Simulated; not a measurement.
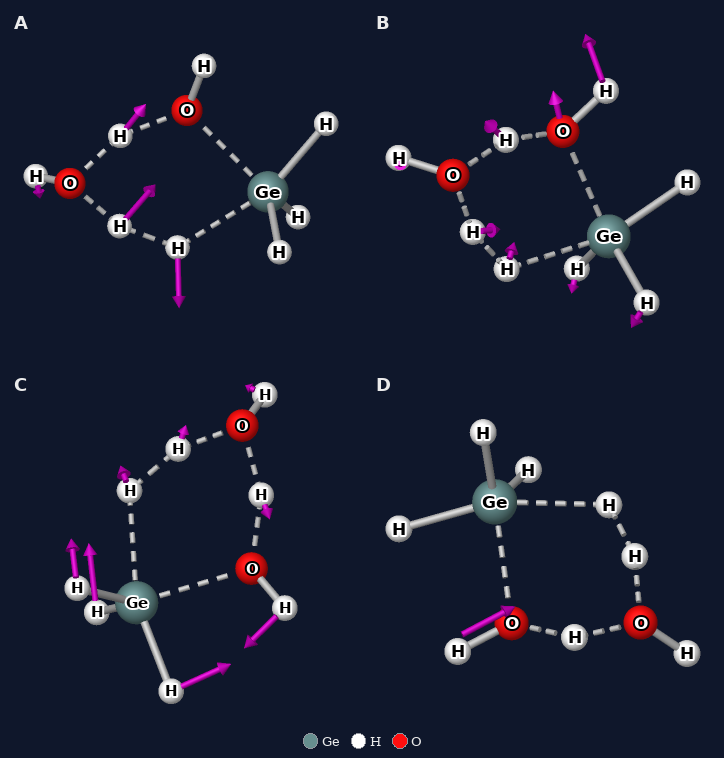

4 normal modes of one molecule or complex, as arrows. Broken sticks mark bonds that form or break. Harmonic vibrations computed with RKS PBE0-D4/def2-TZVP at a stationary point of the same level. It is a saddle point of order 1.

Question: Match the panels to the wavenumbers 461 cm⁻¹, 920 cm⁻¹, 1239 cm⁻¹, 3875 cm⁻¹.

Answer: A: 1239 cm⁻¹
B: 461 cm⁻¹
C: 920 cm⁻¹
D: 3875 cm⁻¹

Time and hardware: the PBE0-D4/def2-TZVP vibrational analysis behind this (11 atoms in its input) needed 90 s on 4 threads (processor not recorded). The program was a development build.
